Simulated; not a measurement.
## Frequency calculation, with input and output: C6H10O

C6H10O, SMILES O=C1CCCCC1, computed with HF/3-21G, RHF.

The geometry was optimised with HF/3-21G. Figures and captions count atoms from 1; the log counts them from 0 in places.

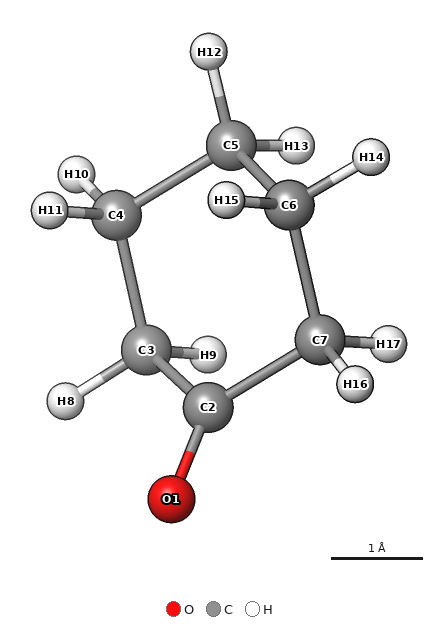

Figure 1. The structure (ball-and-stick view, seen at an oblique angle; atoms are numbered from 1 in the order of the input).

Input file
```yaml
basis:
  gaussian:
    orbitals: 3-21G.json
crystal:
  periodic: [false, false, false]
  atoms:
    - {symbol: O, position_ang: [-0.755279, -2.032753, 1.600824]}
    - {symbol: C, position_ang: [-0.291959, -1.024772, 1.112697]}
    - {symbol: C, position_ang: [1.080285, -0.972093, 0.472770]}
    - {symbol: C, position_ang: [0.982874, -0.423833, -0.970662]}
    - {symbol: C, position_ang: [0.281782, 0.947093, -0.987204]}
    - {symbol: C, position_ang: [-1.120260, 0.838752, -0.359682]}
    - {symbol: C, position_ang: [-1.032845, 0.296493, 1.086653]}
    - {symbol: H, position_ang: [1.510280, -1.964105, 0.489419]}
    - {symbol: H, position_ang: [1.708767, -0.307732, 1.060002]}
    - {symbol: H, position_ang: [1.977127, -0.345940, -1.394630]}
    - {symbol: H, position_ang: [0.419589, -1.122737, -1.580705]}
    - {symbol: H, position_ang: [0.204657, 1.311472, -2.005672]}
    - {symbol: H, position_ang: [0.874893, 1.663415, -0.425850]}
    - {symbol: H, position_ang: [-1.608094, 1.806394, -0.353092]}
    - {symbol: H, position_ang: [-1.729939, 0.167699, -0.956248]}
    - {symbol: H, position_ang: [-2.015778, 0.152712, 1.513771]}
    - {symbol: H, position_ang: [-0.486100, 1.009924, 1.697630]}
hamiltonian:
  xc: hf
phonons:
  temperatures:
    t_min: 298.15
    t_max: 298.15
    t_step: 1
```

Launched with:
```bash
dft run job.yaml --threads 1 --pin off --max-ram 3480MiB --events-out events.jsonl --progress --plain --runs-dir runs
```

What the program printed
```
Functional definition: HF
  name "HF"
  exchange = exact_x
  correlation = 0
1139 factors; integrals over basis functions are off by at most 4.5e-4 eV
mean field evaluation 1: about -8327.6837 eV, gradient 3.9e1 eV
mean field evaluation 2: about -8328.1139 eV, gradient 3.9e1 eV
mean field evaluation 4: about -8331.8100 eV, gradient 4.5e0 eV
mean field evaluation 8: about -8331.8951 eV, gradient 5.5e-1 eV
mean field -8331.89758518 eV, -306.1915886925 hartree, gradient 3.7e-5 eV, S^2 0.000000; 0 other end points of the search recorded, 0 dependent functions left out
the calculation of the forces begins
reference -8331.89758518 eV, -306.1915886925 hartree; 27, 27 occupied and 56, 56 virtual orbitals, 1139 factors
these checks for a lower state are left out or cut short: stability, starts, cluster_reference, orbital_swaps, neighbouring_geometries, increment
1139 factors; integrals over basis functions are off by at most 4.5e-4 eV
mean field evaluation 16: about -8331.4211 eV, gradient 1.4e-3 eV
mean field -8331.89734636 eV, -306.1915799159 hartree, gradient 1.9e-6 eV, S^2 0.000000; 0 other end points of the search recorded, 0 dependent functions left out
[... from here on the field's lines of each further geometry are left out, up to the last ...]
the calculation of the forces begins
reference -8331.89755256 eV, -306.1915874938 hartree; 27, 27 occupied and 56, 56 virtual orbitals, 1139 factors
these checks for a lower state are left out or cut short: stability, starts, cluster_reference, orbital_swaps, neighbouring_geometries, increment
1139 factors; integrals over basis functions are off by at most 4.5e-4 eV
mean field -8331.89755174 eV, -306.1915874633 hartree, gradient 1.9e-6 eV, S^2 0.000000; 0 other end points of the search recorded, 0 dependent functions left out
the calculation of the forces begins
reference -8331.89755174 eV, -306.1915874633 hartree; 27, 27 occupied and 56, 56 virtual orbitals, 1139 factors
Total energy: -8331.89758518 eV, -306.1915886925 hartree
Atom 0 at    -0.755279    -2.032753     1.600824 Å, force     0.000024     0.000013     0.000055 eV/Å
Atom 1 at    -0.291959    -1.024772     1.112697 Å, force     0.000131     0.000314    -0.000197 eV/Å
Atom 2 at     1.080285    -0.972093     0.472770 Å, force    -0.000237    -0.000146    -0.000700 eV/Å
Atom 3 at     0.982874    -0.423833    -0.970662 Å, force    -0.000077     0.000397     0.000907 eV/Å
Atom 4 at     0.281782     0.947093    -0.987204 Å, force    -0.000508    -0.000837    -0.000019 eV/Å
Atom 5 at    -1.120260     0.838752    -0.359682 Å, force     0.000725    -0.000084     0.000675 eV/Å
Atom 6 at    -1.032845     0.296493     1.086653 Å, force    -0.000312    -0.000101    -0.000678 eV/Å
Atom 7 at     1.510280    -1.964105     0.489419 Å, force     0.000048    -0.000145     0.000016 eV/Å
Atom 8 at     1.708767    -0.307732     1.060002 Å, force     0.000089     0.000112     0.000321 eV/Å
Atom 9 at     1.977127    -0.345940    -1.394630 Å, force     0.000362     0.000162    -0.000252 eV/Å
Atom 10 at     0.419589    -1.122737    -1.580705 Å, force    -0.000249    -0.000345    -0.000104 eV/Å
Atom 11 at     0.204657     1.311472    -2.005672 Å, force    -0.000019     0.000160    -0.000395 eV/Å
Atom 12 at     0.874893     1.663415    -0.425850 Å, force     0.000307     0.000397     0.000238 eV/Å
Atom 13 at    -1.608094     1.806394    -0.353092 Å, force    -0.000106     0.000443    -0.000116 eV/Å
Atom 14 at    -1.729939     0.167699    -0.956248 Å, force    -0.000233    -0.000355    -0.000109 eV/Å
Atom 15 at    -2.015778     0.152712     1.513771 Å, force    -0.000133    -0.000036     0.000068 eV/Å
Atom 16 at    -0.486100     1.009924     1.697630 Å, force     0.000188     0.000053     0.000292 eV/Å
Dipole moment:     0.245673     0.569438    -0.331076 e Å
Vibrations: 115.11 199.25 332.06 435.18 444.73 516.54 529.62 709.37 799.28 847.05 870.59 935.08 961.38 1016.59 1065.61 1119.11 1127.72 1176.52 1246.68 1250.79 1352.93 1374.81 1400.75 1426.47 1471.42 1486.88 1503.77 1515.57 1516.36 1625.79 1636.29 1652.06 1656.08 1665.80 1937.61 3196.70 3198.95 3205.76 3207.96 3208.99 3242.70 3249.97 3257.12 3282.74 3284.76 cm⁻¹, zero-point energy 4.417341 eV
```

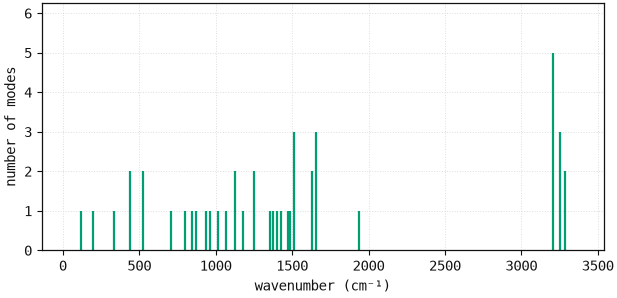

Figure 2. Harmonic vibrational wavenumbers from the force constants; neighbouring modes closer than 14 cm⁻¹ are counted in one stick. 45 modes from 115 to 3285 cm⁻¹, none imaginary.

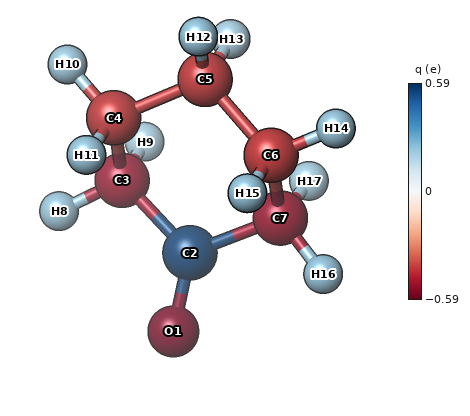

Figure 3. Mulliken charges, as the colour of each atom (ball-and-stick view, seen at a tilt; atoms are numbered from 1 in the order of the input). By element: O −0.56, C −0.52 to +0.56 and H +0.21 to +0.25 e.

Key numbers

| quantity | value |
| --- | --- |
| outcome | converged |
| total energy | −306.191589 hartree |
| basis functions | 83 |
| largest force | 0.001 eV/Å |
| zero-point energy | 0.162334 hartree |
| dipole moment | 3.38 D |
| wavenumbers, lowest and highest | 115 and 3285 cm⁻¹ |
| hardware | 1 thread of Arm Neoverse N1, 24 GiB of memory available, shared host |
| wall time | 2.6 min |
| peak memory | 0.17 GiB |
